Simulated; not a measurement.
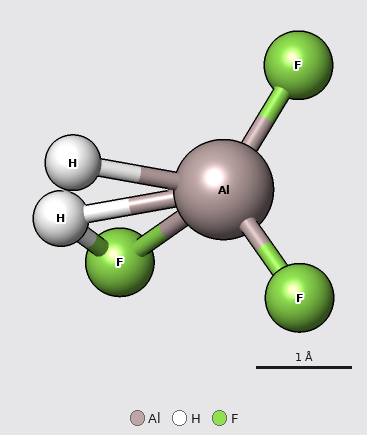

Fig. 1: The input geometry (ball-and-stick view, seen at a tilt). Sticks mark near contacts. Bond lengths as drawn: Al–F 1.64 to 1.84 Å, Al–H 1.68 to 1.81 Å and F–H 1.10 Å.

Molecular dynamics of AlH2F3 (part 1 of 4)

The run: molecular dynamics of AlH2F3. Method and program: RKS BHLYP/def2-SVP.

It belongs to a series of runs on one base structure; here: dynamics from the highest image of the converged band.

The program's output
```
Engine: dft, aarch64-unknown-linux-gnu
Functional definition: BHLYP
  parameter a = 0.5
  exchange = (1 - a)*b88_x + a*exact_x
  correlation = lyp_c
691 factors; integrals over basis functions are off by at most 3.1e-4 eV
mean field evaluation 1: about -14768.7462 eV, gradient 4.9e1 eV
mean field evaluation 2: about -14767.6863 eV, gradient 5.8e1 eV
mean field evaluation 4: about -14772.5060 eV, gradient 5.2e-1 eV
mean field evaluation 8: about -14772.5386 eV, gradient 2.3e-3 eV
mean field -14772.53861026 eV, -542.8807807408 hartree, gradient 6.4e-5 eV, S^2 0.000000; 0 other end points of the search recorded, 0 dependent functions left out
the calculation of the forces begins
reference -14772.53875976 eV, -542.8807862348 hartree; 21, 21 occupied and 49, 49 virtual orbitals, 691 factors
md step     0: t =     0.00 fs  T =   100.0 K  F+E_penalty+E_count = -14772.53861026 eV  E_kin = 0.051704 eV  conserved = -14772.48690626 eV  (23 SCF iters)
these checks for a lower state are left out or cut short: starts, cluster_reference, orbital_swaps, neighbouring_geometries, increment
691 factors; integrals over basis functions are off by at most 3.1e-4 eV
mean field evaluation 16: about -14772.5379 eV, gradient 4.0e-1 eV
mean field -14772.53841120 eV, -542.8807734253 hartree, gradient 2.2e-5 eV, S^2 0.000000; 0 other end points of the search recorded, 0 dependent functions left out
the calculation of the forces begins
reference -14772.53856066 eV, -542.8807789182 hartree; 21, 21 occupied and 49, 49 virtual orbitals, 691 factors
md step     1: t =     0.50 fs  T =    99.6 K  F+E_penalty+E_count = -14772.53841120 eV  E_kin = 0.051506 eV  conserved = -14772.48690543 eV  (23 SCF iters)
[... from here on the SCF iterations and repeated set-up lines of each step are left out, up to the last step ...]
md step     2: t =     1.00 fs  T =    98.8 K  F+E_penalty+E_count = -14772.53798932 eV  E_kin = 0.051087 eV  conserved = -14772.48690281 eV  (23 SCF iters)
md step     3: t =     1.50 fs  T =    97.6 K  F+E_penalty+E_count = -14772.53738675 eV  E_kin = 0.050488 eV  conserved = -14772.48689869 eV  (23 SCF iters)
md step     4: t =     2.00 fs  T =    96.3 K  F+E_penalty+E_count = -14772.53666960 eV  E_kin = 0.049776 eV  conserved = -14772.48689354 eV  (23 SCF iters)
md step     5: t =     2.50 fs  T =    94.8 K  F+E_penalty+E_count = -14772.53592072 eV  E_kin = 0.049033 eV  conserved = -14772.48688795 eV  (23 SCF iters)
md step     6: t =     3.00 fs  T =    93.5 K  F+E_penalty+E_count = -14772.53523056 eV  E_kin = 0.048348 eV  conserved = -14772.48688257 eV  (22 SCF iters)
md step     7: t =     3.50 fs  T =    92.5 K  F+E_penalty+E_count = -14772.53468712 eV  E_kin = 0.047809 eV  conserved = -14772.48687804 eV  (23 SCF iters)
md step     8: t =     4.00 fs  T =    91.9 K  F+E_penalty+E_count = -14772.53436618 eV  E_kin = 0.047491 eV  conserved = -14772.48687494 eV  (24 SCF iters)
md step     9: t =     4.50 fs  T =    91.8 K  F+E_penalty+E_count = -14772.53432305 eV  E_kin = 0.047449 eV  conserved = -14772.48687365 eV  (24 SCF iters)
md step    10: t =     5.00 fs  T =    92.3 K  F+E_penalty+E_count = -14772.53458725 eV  E_kin = 0.047713 eV  conserved = -14772.48687429 eV  (30 SCF iters)
md step    11: t =     5.50 fs  T =    93.4 K  F+E_penalty+E_count = -14772.53516138 eV  E_kin = 0.048285 eV  conserved = -14772.48687664 eV  (30 SCF iters)
md step    12: t =     6.00 fs  T =    95.1 K  F+E_penalty+E_count = -14772.53602516 eV  E_kin = 0.049145 eV  conserved = -14772.48688003 eV  (28 SCF iters)
md step    13: t =     6.50 fs  T =    97.2 K  F+E_penalty+E_count = -14772.53714584 eV  E_kin = 0.050262 eV  conserved = -14772.48688359 eV  (29 SCF iters)
md step    14: t =     7.00 fs  T =    99.8 K  F+E_penalty+E_count = -14772.53849359 eV  E_kin = 0.051608 eV  conserved = -14772.48688596 eV  (30 SCF iters)
md step    15: t =     7.50 fs  T =   102.8 K  F+E_penalty+E_count = -14772.54006136 eV  E_kin = 0.053176 eV  conserved = -14772.48688579 eV  (30 SCF iters)
md step    16: t =     8.00 fs  T =   106.4 K  F+E_penalty+E_count = -14772.54188415 eV  E_kin = 0.055002 eV  conserved = -14772.48688211 eV  (30 SCF iters)
md step    17: t =     8.50 fs  T =   110.6 K  F+E_penalty+E_count = -14772.54405122 eV  E_kin = 0.057176 eV  conserved = -14772.48687488 eV  (24 SCF iters)
md step    18: t =     9.00 fs  T =   115.7 K  F+E_penalty+E_count = -14772.54670348 eV  E_kin = 0.059838 eV  conserved = -14772.48686544 eV  (30 SCF iters)
md step    19: t =     9.50 fs  T =   122.1 K  F+E_penalty+E_count = -14772.55000956 eV  E_kin = 0.063153 eV  conserved = -14772.48685656 eV  (29 SCF iters)
md step    20: t =    10.00 fs  T =   130.1 K  F+E_penalty+E_count = -14772.55412105 eV  E_kin = 0.067269 eV  conserved = -14772.48685179 eV  (29 SCF iters)
md step    21: t =    10.50 fs  T =   139.8 K  F+E_penalty+E_count = -14772.55911727 eV  E_kin = 0.072263 eV  conserved = -14772.48685421 eV  (30 SCF iters)
md step    22: t =    11.00 fs  T =   151.0 K  F+E_penalty+E_count = -14772.56495985 eV  E_kin = 0.078095 eV  conserved = -14772.48686485 eV  (30 SCF iters)
md step    23: t =    11.50 fs  T =   163.6 K  F+E_penalty+E_count = -14772.57147983 eV  E_kin = 0.084598 eV  conserved = -14772.48688176 eV  (29 SCF iters)
md step    24: t =    12.00 fs  T =   177.0 K  F+E_penalty+E_count = -14772.57841091 eV  E_kin = 0.091511 eV  conserved = -14772.48690030 eV  (30 SCF iters)
md step    25: t =    12.50 fs  T =   190.6 K  F+E_penalty+E_count = -14772.58546355 eV  E_kin = 0.098549 eV  conserved = -14772.48691469 eV  (29 SCF iters)
md step    26: t =    13.00 fs  T =   204.0 K  F+E_penalty+E_count = -14772.59241545 eV  E_kin = 0.105495 eV  conserved = -14772.48692018 eV  (30 SCF iters)
md step    27: t =    13.50 fs  T =   217.1 K  F+E_penalty+E_count = -14772.59918472 eV  E_kin = 0.112270 eV  conserved = -14772.48691514 eV  (30 SCF iters)
md step    28: t =    14.00 fs  T =   230.1 K  F+E_penalty+E_count = -14772.60585618 eV  E_kin = 0.118955 eV  conserved = -14772.48690148 eV  (30 SCF iters)
md step    29: t =    14.50 fs  T =   243.2 K  F+E_penalty+E_count = -14772.61264990 eV  E_kin = 0.125765 eV  conserved = -14772.48688447 eV  (30 SCF iters)
md step    30: t =    15.00 fs  T =   257.2 K  F+E_penalty+E_count = -14772.61983889 eV  E_kin = 0.132968 eV  conserved = -14772.48687076 eV  (30 SCF iters)
md step    31: t =    15.50 fs  T =   272.3 K  F+E_penalty+E_count = -14772.62764225 eV  E_kin = 0.140775 eV  conserved = -14772.48686686 eV  (30 SCF iters)
md step    32: t =    16.00 fs  T =   288.7 K  F+E_penalty+E_count = -14772.63612557 eV  E_kin = 0.149249 eV  conserved = -14772.48687630 eV  (30 SCF iters)
md step    33: t =    16.50 fs  T =   306.1 K  F+E_penalty+E_count = -14772.64514682 eV  E_kin = 0.158249 eV  conserved = -14772.48689806 eV  (30 SCF iters)
md step    34: t =    17.00 fs  T =   323.9 K  F+E_penalty+E_count = -14772.65437479 eV  E_kin = 0.167449 eV  conserved = -14772.48692573 eV  (25 SCF iters)
md step    35: t =    17.50 fs  T =   341.3 K  F+E_penalty+E_count = -14772.66339107 eV  E_kin = 0.176442 eV  conserved = -14772.48694870 eV  (30 SCF iters)
md step    36: t =    18.00 fs  T =   357.6 K  F+E_penalty+E_count = -14772.67185360 eV  E_kin = 0.184897 eV  conserved = -14772.48695620 eV  (29 SCF iters)
md step    37: t =    18.50 fs  T =   372.7 K  F+E_penalty+E_count = -14772.67965972 eV  E_kin = 0.192717 eV  conserved = -14772.48694294 eV  (30 SCF iters)
md step    38: t =    19.00 fs  T =   387.0 K  F+E_penalty+E_count = -14772.68702061 eV  E_kin = 0.200106 eV  conserved = -14772.48691423 eV  (30 SCF iters)
md step    39: t =    19.50 fs  T =   401.3 K  F+E_penalty+E_count = -14772.69437577 eV  E_kin = 0.207490 eV  conserved = -14772.48688555 eV  (29 SCF iters)
md step    40: t =    20.00 fs  T =   416.4 K  F+E_penalty+E_count = -14772.70215751 eV  E_kin = 0.215283 eV  conserved = -14772.48687496 eV  (29 SCF iters)
md step    41: t =    20.50 fs  T =   432.5 K  F+E_penalty+E_count = -14772.71052275 eV  E_kin = 0.223631 eV  conserved = -14772.48689164 eV  (29 SCF iters)
md step    42: t =    21.00 fs  T =   449.3 K  F+E_penalty+E_count = -14772.71922191 eV  E_kin = 0.232293 eV  conserved = -14772.48692889 eV  (31 SCF iters)
md step    43: t =    21.50 fs  T =   465.6 K  F+E_penalty+E_count = -14772.72770499 eV  E_kin = 0.240737 eV  conserved = -14772.48696752 eV  (31 SCF iters)
md step    44: t =    22.00 fs  T =   480.5 K  F+E_penalty+E_count = -14772.73541190 eV  E_kin = 0.248424 eV  conserved = -14772.48698773 eV  (30 SCF iters)
md step    45: t =    22.50 fs  T =   493.4 K  F+E_penalty+E_count = -14772.74207177 eV  E_kin = 0.255092 eV  conserved = -14772.48698026 eV  (30 SCF iters)
md step    46: t =    23.00 fs  T =   504.6 K  F+E_penalty+E_count = -14772.74784210 eV  E_kin = 0.260892 eV  conserved = -14772.48695039 eV  (30 SCF iters)
md step    47: t =    23.50 fs  T =   515.1 K  F+E_penalty+E_count = -14772.75322421 eV  E_kin = 0.266310 eV  conserved = -14772.48691385 eV  (30 SCF iters)
md step    48: t =    24.00 fs  T =   525.9 K  F+E_penalty+E_count = -14772.75881549 eV  E_kin = 0.271927 eV  conserved = -14772.48688887 eV  (29 SCF iters)
md step    49: t =    24.50 fs  T =   537.9 K  F+E_penalty+E_count = -14772.76502266 eV  E_kin = 0.278135 eV  conserved = -14772.48688791 eV  (29 SCF iters)
md step    50: t =    25.00 fs  T =   551.1 K  F+E_penalty+E_count = -14772.77186364 eV  E_kin = 0.284951 eV  conserved = -14772.48691278 eV  (30 SCF iters)
md step    51: t =    25.50 fs  T =   564.7 K  F+E_penalty+E_count = -14772.77893983 eV  E_kin = 0.291987 eV  conserved = -14772.48695326 eV  (25 SCF iters)
md step    52: t =    26.00 fs  T =   577.5 K  F+E_penalty+E_count = -14772.78559941 eV  E_kin = 0.298609 eV  conserved = -14772.48699038 eV  (31 SCF iters)
md step    53: t =    26.50 fs  T =   588.4 K  F+E_penalty+E_count = -14772.79123625 eV  E_kin = 0.304232 eV  conserved = -14772.48700447 eV  (31 SCF iters)
md step    54: t =    27.00 fs  T =   596.9 K  F+E_penalty+E_count = -14772.79559584 eV  E_kin = 0.308610 eV  conserved = -14772.48698625 eV  (31 SCF iters)
md step    55: t =    27.50 fs  T =   603.4 K  F+E_penalty+E_count = -14772.79891980 eV  E_kin = 0.311976 eV  conserved = -14772.48694420 eV  (31 SCF iters)
md step    56: t =    28.00 fs  T =   609.1 K  F+E_penalty+E_count = -14772.80181396 eV  E_kin = 0.314911 eV  conserved = -14772.48690305 eV  (31 SCF iters)
md step    57: t =    28.50 fs  T =   615.0 K  F+E_penalty+E_count = -14772.80487712 eV  E_kin = 0.317988 eV  conserved = -14772.48688941 eV  (29 SCF iters)
md step    58: t =    29.00 fs  T =   621.6 K  F+E_penalty+E_count = -14772.80830952 eV  E_kin = 0.321397 eV  conserved = -14772.48691238 eV  (30 SCF iters)
md step    59: t =    29.50 fs  T =   628.2 K  F+E_penalty+E_count = -14772.81177329 eV  E_kin = 0.324815 eV  conserved = -14772.48695786 eV  (31 SCF iters)
md step    60: t =    30.00 fs  T =   633.6 K  F+E_penalty+E_count = -14772.81460617 eV  E_kin = 0.327609 eV  conserved = -14772.48699752 eV  (31 SCF iters)
md step    61: t =    30.50 fs  T =   636.8 K  F+E_penalty+E_count = -14772.81624376 eV  E_kin = 0.329235 eV  conserved = -14772.48700844 eV  (31 SCF iters)
md step    62: t =    31.00 fs  T =   637.4 K  F+E_penalty+E_count = -14772.81656566 eV  E_kin = 0.329580 eV  conserved = -14772.48698563 eV  (30 SCF iters)
md step    63: t =    31.50 fs  T =   636.4 K  F+E_penalty+E_count = -14772.81596709 eV  E_kin = 0.329024 eV  conserved = -14772.48694299 eV  (30 SCF iters)
md step    64: t =    32.00 fs  T =   634.8 K  F+E_penalty+E_count = -14772.81514438 eV  E_kin = 0.328241 eV  conserved = -14772.48690311 eV  (30 SCF iters)
md step    65: t =    32.50 fs  T =   634.1 K  F+E_penalty+E_count = -14772.81473972 eV  E_kin = 0.327854 eV  conserved = -14772.48688589 eV  (30 SCF iters)
md step    66: t =    33.00 fs  T =   634.6 K  F+E_penalty+E_count = -14772.81502711 eV  E_kin = 0.328127 eV  conserved = -14772.48689979 eV  (29 SCF iters)
md step    67: t =    33.50 fs  T =   636.0 K  F+E_penalty+E_count = -14772.81577954 eV  E_kin = 0.328841 eV  conserved = -14772.48693822 eV  (30 SCF iters)
md step    68: t =    34.00 fs  T =   637.1 K  F+E_penalty+E_count = -14772.81637477 eV  E_kin = 0.329393 eV  conserved = -14772.48698187 eV  (25 SCF iters)
md step    69: t =    34.50 fs  T =   636.5 K  F+E_penalty+E_count = -14772.81610262 eV  E_kin = 0.329096 eV  conserved = -14772.48700663 eV  (30 SCF iters)
md step    70: t =    35.00 fs  T =   633.5 K  F+E_penalty+E_count = -14772.81454402 eV  E_kin = 0.327548 eV  conserved = -14772.48699597 eV  (30 SCF iters)
md step    71: t =    35.50 fs  T =   628.3 K  F+E_penalty+E_count = -14772.81182589 eV  E_kin = 0.324874 eV  conserved = -14772.48695233 eV  (31 SCF iters)
md step    72: t =    36.00 fs  T =   622.2 K  F+E_penalty+E_count = -14772.80857955 eV  E_kin = 0.321680 eV  conserved = -14772.48689990 eV  (31 SCF iters)
md step    73: t =    36.50 fs  T =   616.4 K  F+E_penalty+E_count = -14772.80557762 eV  E_kin = 0.318707 eV  conserved = -14772.48687044 eV  (31 SCF iters)
md step    74: t =    37.00 fs  T =   611.9 K  F+E_penalty+E_count = -14772.80325588 eV  E_kin = 0.316374 eV  conserved = -14772.48688221 eV  (29 SCF iters)
md step    75: t =    37.50 fs  T =   608.3 K  F+E_penalty+E_count = -14772.80144202 eV  E_kin = 0.314516 eV  conserved = -14772.48692566 eV  (31 SCF iters)
md step    76: t =    38.00 fs  T =   604.4 K  F+E_penalty+E_count = -14772.79949291 eV  E_kin = 0.312522 eV  conserved = -14772.48697131 eV  (31 SCF iters)
md step    77: t =    38.50 fs  T =   599.1 K  F+E_penalty+E_count = -14772.79673647 eV  E_kin = 0.309747 eV  conserved = -14772.48698968 eV  (31 SCF iters)
md step    78: t =    39.00 fs  T =   591.7 K  F+E_penalty+E_count = -14772.79291112 eV  E_kin = 0.305940 eV  conserved = -14772.48697129 eV  (31 SCF iters)
md step    79: t =    39.50 fs  T =   582.9 K  F+E_penalty+E_count = -14772.78832225 eV  E_kin = 0.301395 eV  conserved = -14772.48692759 eV  (31 SCF iters)
md step    80: t =    40.00 fs  T =   574.0 K  F+E_penalty+E_count = -14772.78366536 eV  E_kin = 0.296783 eV  conserved = -14772.48688270 eV  (31 SCF iters)
md step    81: t =    40.50 fs  T =   566.3 K  F+E_penalty+E_count = -14772.77964992 eV  E_kin = 0.292790 eV  conserved = -14772.48685974 eV  (31 SCF iters)
md step    82: t =    41.00 fs  T =   560.4 K  F+E_penalty+E_count = -14772.77663610 eV  E_kin = 0.289766 eV  conserved = -14772.48687020 eV  (31 SCF iters)
md step    83: t =    41.50 fs  T =   556.1 K  F+E_penalty+E_count = -14772.77445487 eV  E_kin = 0.287546 eV  conserved = -14772.48690902 eV  (31 SCF iters)
md step    84: t =    42.00 fs  T =   552.2 K  F+E_penalty+E_count = -14772.77248973 eV  E_kin = 0.285533 eV  conserved = -14772.48695639 eV  (31 SCF iters)
md step    85: t =    42.50 fs  T =   547.4 K  F+E_penalty+E_count = -14772.76999069 eV  E_kin = 0.283005 eV  conserved = -14772.48698614 eV  (25 SCF iters)
md step    86: t =    43.00 fs  T =   540.6 K  F+E_penalty+E_count = -14772.76648375 eV  E_kin = 0.279505 eV  conserved = -14772.48697899 eV  (31 SCF iters)
md step    87: t =    43.50 fs  T =   532.1 K  F+E_penalty+E_count = -14772.76206382 eV  E_kin = 0.275128 eV  conserved = -14772.48693621 eV  (31 SCF iters)
md step    88: t =    44.00 fs  T =   523.1 K  F+E_penalty+E_count = -14772.75737112 eV  E_kin = 0.270489 eV  conserved = -14772.48688235 eV  (31 SCF iters)
md step    89: t =    44.50 fs  T =   515.2 K  F+E_penalty+E_count = -14772.75321418 eV  E_kin = 0.266362 eV  conserved = -14772.48685177 eV  (31 SCF iters)
md step    90: t =    45.00 fs  T =   509.0 K  F+E_penalty+E_count = -14772.75005056 eV  E_kin = 0.263186 eV  conserved = -14772.48686479 eV  (31 SCF iters)
md step    91: t =    45.50 fs  T =   504.4 K  F+E_penalty+E_count = -14772.74768160 eV  E_kin = 0.260770 eV  conserved = -14772.48691203 eV  (31 SCF iters)
md step    92: t =    46.00 fs  T =   499.8 K  F+E_penalty+E_count = -14772.74538942 eV  E_kin = 0.258427 eV  conserved = -14772.48696235 eV  (31 SCF iters)
md step    93: t =    46.50 fs  T =   494.0 K  F+E_penalty+E_count = -14772.74241072 eV  E_kin = 0.255426 eV  conserved = -14772.48698435 eV  (31 SCF iters)
md step    94: t =    47.00 fs  T =   486.3 K  F+E_penalty+E_count = -14772.73841186 eV  E_kin = 0.251445 eV  conserved = -14772.48696703 eV  (31 SCF iters)
md step    95: t =    47.50 fs  T =   477.2 K  F+E_penalty+E_count = -14772.73366181 eV  E_kin = 0.246739 eV  conserved = -14772.48692300 eV  (31 SCF iters)
md step    96: t =    48.00 fs  T =   468.0 K  F+E_penalty+E_count = -14772.72884222 eV  E_kin = 0.241964 eV  conserved = -14772.48687836 eV  (22 SCF iters)
md step    97: t =    48.50 fs  T =   459.9 K  F+E_penalty+E_count = -14772.72464685 eV  E_kin = 0.237790 eV  conserved = -14772.48685733 eV  (23 SCF iters)
md step    98: t =    49.00 fs  T =   453.6 K  F+E_penalty+E_count = -14772.72140098 eV  E_kin = 0.234530 eV  conserved = -14772.48687096 eV  (23 SCF iters)
md step    99: t =    49.50 fs  T =   448.7 K  F+E_penalty+E_count = -14772.71888391 eV  E_kin = 0.231970 eV  conserved = -14772.48691387 eV  (23 SCF iters)
md step   100: t =    50.00 fs  T =   443.8 K  F+E_penalty+E_count = -14772.71642690 eV  E_kin = 0.229463 eV  conserved = -14772.48696349 eV  (23 SCF iters)
md step   101: t =    50.50 fs  T =   437.6 K  F+E_penalty+E_count = -14772.71325774 eV  E_kin = 0.226265 eV  conserved = -14772.48699266 eV  (23 SCF iters)
md step   102: t =    51.00 fs  T =   429.3 K  F+E_penalty+E_count = -14772.70892739 eV  E_kin = 0.221945 eV  conserved = -14772.48698246 eV  (23 SCF iters)
md step   103: t =    51.50 fs  T =   419.0 K  F+E_penalty+E_count = -14772.70359451 eV  E_kin = 0.216658 eV  conserved = -14772.48693649 eV  (23 SCF iters)
md step   104: t =    52.00 fs  T =   408.2 K  F+E_penalty+E_count = -14772.69796265 eV  E_kin = 0.211080 eV  conserved = -14772.48688236 eV  (24 SCF iters)
md step   105: t =    52.50 fs  T =   398.4 K  F+E_penalty+E_count = -14772.69285499 eV  E_kin = 0.205999 eV  conserved = -14772.48685558 eV  (23 SCF iters)
md step   106: t =    53.00 fs  T =   390.3 K  F+E_penalty+E_count = -14772.68867706 eV  E_kin = 0.201803 eV  conserved = -14772.48687420 eV  (23 SCF iters)
md step   107: t =    53.50 fs  T =   383.4 K  F+E_penalty+E_count = -14772.68514512 eV  E_kin = 0.198221 eV  conserved = -14772.48692453 eV  (23 SCF iters)
md step   108: t =    54.00 fs  T =   376.2 K  F+E_penalty+E_count = -14772.68148761 eV  E_kin = 0.194515 eV  conserved = -14772.48697280 eV  (23 SCF iters)
md step   109: t =    54.50 fs  T =   367.4 K  F+E_penalty+E_count = -14772.67696324 eV  E_kin = 0.189975 eV  conserved = -14772.48698814 eV  (23 SCF iters)
md step   110: t =    55.00 fs  T =   356.6 K  F+E_penalty+E_count = -14772.67132935 eV  E_kin = 0.184367 eV  conserved = -14772.48696206 eV  (23 SCF iters)
md step   111: t =    55.50 fs  T =   344.4 K  F+E_penalty+E_count = -14772.66497036 eV  E_kin = 0.178058 eV  conserved = -14772.48691236 eV  (23 SCF iters)
md step   112: t =    56.00 fs  T =   332.2 K  F+E_penalty+E_count = -14772.65864929 eV  E_kin = 0.171783 eV  conserved = -14772.48686616 eV  (23 SCF iters)
md step   113: t =    56.50 fs  T =   321.5 K  F+E_penalty+E_count = -14772.65308163 eV  E_kin = 0.166234 eV  conserved = -14772.48684719 eV  (23 SCF iters)
md step   114: t =    57.00 fs  T =   312.7 K  F+E_penalty+E_count = -14772.64856171 eV  E_kin = 0.161697 eV  conserved = -14772.48686445 eV  (23 SCF iters)
```

Time and hardware: the BHLYP/def2-SVP dynamics run behind this (6 atoms in its input) needed 5.8 min on one thread of Arm Neoverse V2, with a peak memory of 0.12 GiB. Command: `dft run input.yaml --threads 1 --pin off --max-ram 2048MiB --backend cpu --events-out ev --progress --plain --runs-dir out`. The host was shared, and the program was a development build.
